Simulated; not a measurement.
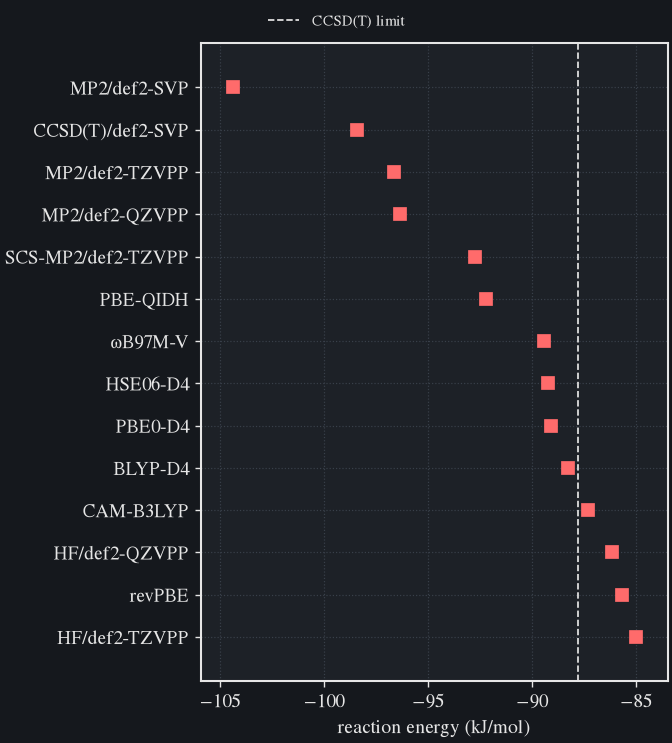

Electronic reaction energy of BGeH₄F ([BH2][GeH2][F]) + BH₃S₂ (SBS) → B₂H₄S₂ (BSBS) + GeH₃F ([F][GeH3]) (SMILES in brackets) at several levels (functionals in def2-TZVPP unless a basis is named), isolated molecules at PBE0-D4 triple-zeta geometries, minima by their frequencies, no zero-point or thermal terms. The line is frozen-core CCSD(T) at the basis limit (MP2 extrapolated from triple and quadruple zeta, plus CCSD(T) less MP2 in a smaller set). PBE-QIDH holds a correlation term that converges slowly with the basis, so part of the distance to the limit is basis error. No dispersion term is added to PBE-QIDH, CAM-B3LYP and revPBE. The distance of MP2/def2-SVP, CCSD(T)/def2-SVP, MP2/def2-TZVPP, MP2/def2-QZVPP and SCS-MP2/def2-TZVPP to the limit includes basis error.

Question: What do zero-point energy and temperature add?

Answer: Zero-point change 2.7 kJ/mol; at 298.15 K and 1 bar the CCSD(T) limit plus thermal terms gives an enthalpy of reaction of −86.1 and a free energy of −80.9 kJ/mol (harmonic PBE0-D4 modes, ideal gas).

Question: Give the values.

Answer:
| level | kJ/mol | less CCSD(T) limit |
| --- | --- | --- |
| MP2/def2-SVP | −104.4 | −16.6 |
| CCSD(T)/def2-SVP | −98.4 | −10.6 |
| MP2/def2-TZVPP | −96.6 | −8.8 |
| MP2/def2-QZVPP | −96.4 | −8.5 |
| SCS-MP2/def2-TZVPP | −92.7 | −4.9 |
| PBE-QIDH | −92.2 | −4.4 |
| ωB97M-V | −89.4 | −1.6 |
| HSE06-D4 | −89.2 | −1.4 |
| PBE0-D4 | −89.1 | −1.3 |
| BLYP-D4 | −88.3 | −0.5 |
| CAM-B3LYP | −87.3 | 0.5 |
| HF/def2-QZVPP | −86.2 | 1.6 |
| revPBE | −85.7 | 2.1 |
| HF/def2-TZVPP | −85.0 | 2.8 |
| CCSD(T) limit | −87.8 | 0.0 |

Caveats: no scalar relativity up to krypton; outer-core shells are correlated without core-valence functions, which makes the correlated values less sure; one conformer of each flexible molecule.
